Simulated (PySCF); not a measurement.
```yaml
atoms:
  - { symbol: C, position_ang: [0.0231, 1.3435, -1.0770] }
  - { symbol: P, position_ang: [-0.2118, 0.2342, 0.3416] }
  - { symbol: C, position_ang: [-1.0790, -1.2365, -0.3787] }
  - { symbol: C, position_ang: [1.4812, -0.4478, 0.6617] }
  - { symbol: N, position_ang: [-0.9188, 1.0752, 1.4433] }
  - { symbol: H, position_ang: [0.5120, 0.8367, -1.9055] }
  - { symbol: H, position_ang: [0.6218, 2.1881, -0.7440] }
  - { symbol: H, position_ang: [-0.9556, 1.7076, -1.3806] }
  - { symbol: H, position_ang: [-1.1943, -1.9935, 0.3962] }
  - { symbol: H, position_ang: [-0.5399, -1.6601, -1.2215] }
  - { symbol: H, position_ang: [-2.0685, -0.9109, -0.6967] }
  - { symbol: H, position_ang: [1.9162, -0.9024, -0.2241] }
  - { symbol: H, position_ang: [2.1078, 0.3757, 1.0017] }
  - { symbol: H, position_ang: [1.4196, -1.1895, 1.4573] }
  - { symbol: H, position_ang: [-1.1182, 0.5877, 2.3046] }
```

Geometry: GFN2-xTB.

The calculation used PySCF 2.14.0, PBE0/def2-SVPD, SCF density, gas phase.

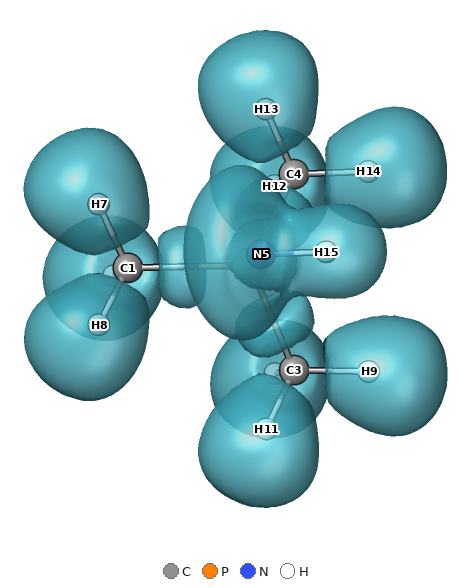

C3H10NP (SMILES CP(C)(C)=N). Isosurface of the electron localisation function at 0.75 (cyan), seen at a tilt. Only the valence region is drawn (cores and ρ < 0.01 e/Å³ removed).

What do the ELF domains correspond to?

Answer. The surface consists of three regions between bonded C–P atoms (shared pairs), nine regions around hydrogen nuclei and one joined region spread over several atoms (H, N), in which their bonds and any lone pairs are merged.

Values along some short contacts:
P–N (1.56 Å): the ELF peaks at about 0.85 between the atoms; a polar covalent bond. C–P (1.82 Å): the ELF peaks at about 0.95 between the atoms; a shared electron pair.

The TDDFT PBE0/def2-SVPD run behind this (15 atoms in its input) took 20 s on one thread (processor not recorded).
